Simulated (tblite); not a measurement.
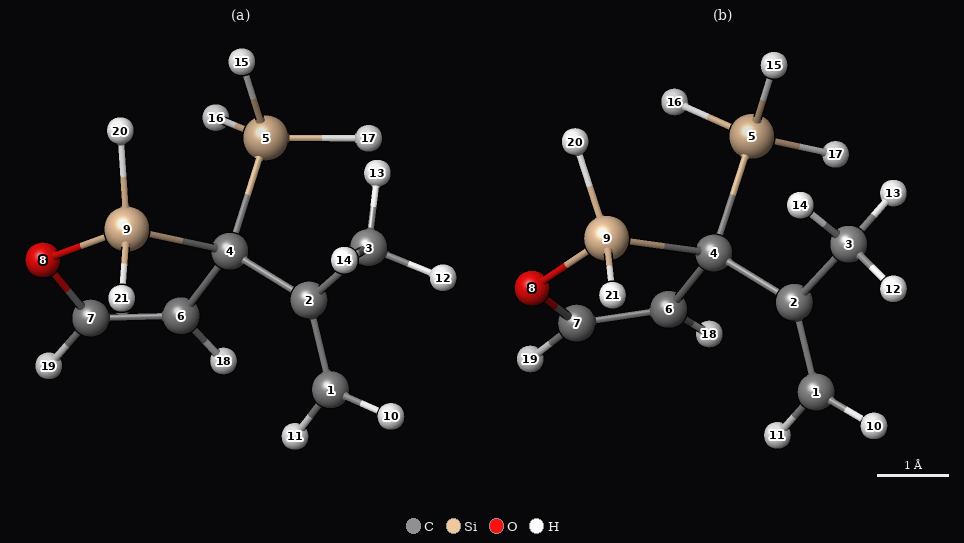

The structure of C$_{6}$H$_{12}$OSi$_{2}$ before (left) and after (right) a relaxation, at one scale.

The picture is a ball-and-stick view, seen at a tilt.

The calculation used GFN2-xTB geometry optimisation, gas phase in tblite. 

> What changed between the two?

Over 148 geometry steps the energy falls by 75.5 kJ/mol. The atom that moves furthest after the best rigid fit is H14 (0.93 Å). Largest moves by element: H 0.93 Å, O 0.46 Å, C 0.17 Å, Si 0.14 Å. Among the contacts that change: O8–Si9 1.748 → 1.644 Å, C4–Si5 1.853 → 1.917 Å, C3–H12 1.138 → 1.087 Å, C6–C7 1.281 → 1.322 Å. Bond angles that change, for instance: Si5–C4–C6 114.0° → 105.3°, C7–O8–Si9 104.7° → 112.1°, H13–C3–H14 115.3° → 107.9°. Among other motions, torsion angles change about C2–C3 by about 45°, C4–Si5 by about 30°.

Timing: the GFN2-xTB geometry optimisation behind this (21 atoms in its input) took 2.5 s of wall time on one thread of Arm Neoverse N1, with a peak memory of 0.18 GiB. The host was shared with other jobs, which can slow a run.
